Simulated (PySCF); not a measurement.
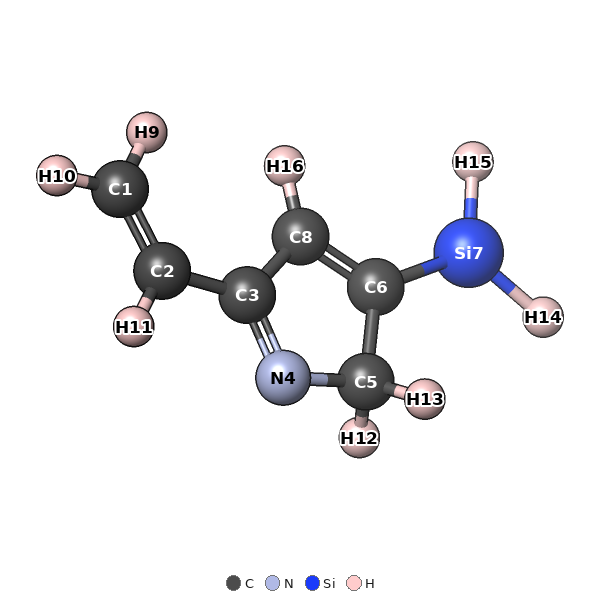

The species is neutral and a spin doublet. The computed structure is the end point of a GFN2-xTB optimisation. No frequency run is at hand to confirm it as a minimum. Properties computed with UKS B3LYP, pcH-1 on C H N Si, non-relativistic (PySCF 2.14.0).

Give the isotropic hyperfine couplings (Fermi-contact term alone) of C1, C2, C3, N4, C5, C6, Si7, C8, H9, H10, H11, H12, H13, H14, H15, H16.

| atom | isotope | a_iso (MHz) |
| --- | --- | --- |
| C1 | 13C | −3.7 |
| C2 | 13C | 3.7 |
| C3 | 13C | −20.3 |
| N4 | 14N | 7.5 |
| C5 | 13C | −3.3 |
| C6 | 13C | −34.6 |
| Si7 | 29Si | −125.4 |
| C8 | 13C | 28.1 |
| H9 | 1H | 2.5 |
| H10 | 1H | 2.7 |
| H11 | 1H | −2.2 |
| H12 | 1H | 19.5 |
| H13 | 1H | 19.2 |
| H14 | 1H | −44.5 |
| H15 | 1H | −43.5 |
| H16 | 1H | −19.6 |

The geometry is semi-empirical. Around Si such bond lengths and angles can be off by a tenth of an ångström or more and by several degrees, and values that hang on the shape move with them.

Run time: the PySCF run behind this (16 atoms in its input) took 1.8 min of wall time on one thread of Arm Neoverse V1, with a peak memory of 0.96 GiB. The host was shared with other jobs, which can slow a run.
